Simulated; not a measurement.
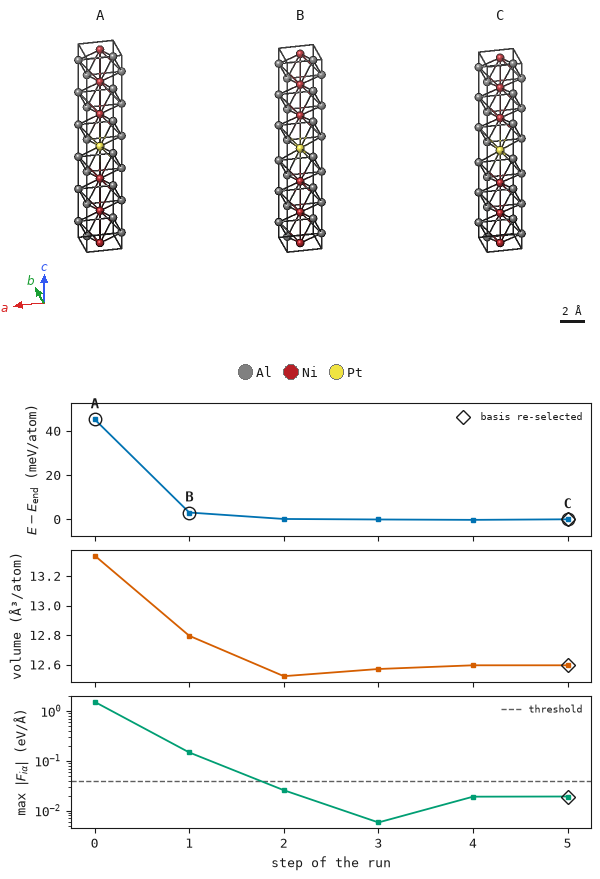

Frames of a relaxation of solid Al$_{6}$Ni$_{5}$Pt (a generated structure, set up in P4/mmm) (coarse preliminary run), marked on the history of the run. Style: ball-and-stick. Shown: the cell of the calculation, from a free direction.

Level of theory: DFT PBE, scalar-relativistic, plane waves, PAW. Set-up: plane-wave cutoff 420 eV; k-point mesh 6 × 6 × 1; occupations gaussian; smearing width 0.1 eV; collinear spin; cell and atoms relaxed; force threshold 0.04 eV/Å; at most 70 steps.

> Describe the path.

The largest moves relative to the cell, 0.19 Å, are those of Al atoms. Largest moves by element: Al 0.19 Å, Ni 0.14 Å. Pt stays in place. The drawn cell changes as follows: a = b 2.988 → 2.966 Å (−0.7 %), c 17.928 → 17.179 Å (−4.2 %); the volume changes by −5.6 %. Among the contacts that change: Ni–Ni 2.988 → 2.774 Å, Al–Al 2.988 → 2.781 Å, Ni–Ni 2.988 → 2.808 Å, Al–Ni 2.588 → 2.511 Å. The space group stays P4/mmm (No. 123). The energy falls by 45.3 meV per atom in 4 accepted moves (5 points after the start). Largest force component: 1.5 eV/Å at the start, 0.019 eV/Å at the end. The pressure goes from −6.75 to −0.11 GPa. At 1 point the geometry stayed and the basis and grid were re-selected for the new cell (energy shift of 0.3 meV per atom at most each time). The program noted that the starting moments weren't kept. The run took 88 s on 4 threads of Intel(R) Xeon(R) Processor @ 2.50GHz (Skylake/Cascade Lake) (shared host), peak memory 0.78 GiB. Energy changes below include the shifts from bases selected anew. From step 0 to 1: Al atoms move most (0.17 Å), volume −4.1 %, energy −42.2 meV per atom. From step 1 to 5: Al atoms move most (0.03 Å), volume −1.6 %, energy −3.1 meV per atom.

| step | E − E(0), meV/atom | largest force component, eV/Å | pressure, GPa | volume, Å³/atom | note |
| --- | --- | --- | --- | --- | --- |
| 0 | 0.00 | 1.5306 | -6.75 | 13.339 |  |
| 1 | -42.19 | 0.1472 | -2.48 | 12.796 |  |
| 2 | -45.11 | 0.0256 | 0.83 | 12.522 |  |
| 3 | -45.34 | 0.0058 | 0.20 | 12.571 |  |
| 4 | -45.52 | 0.0190 | -0.10 | 12.596 |  |
| 5 | -45.26 | 0.0192 | -0.11 | 12.596 | same geometry, new basis |
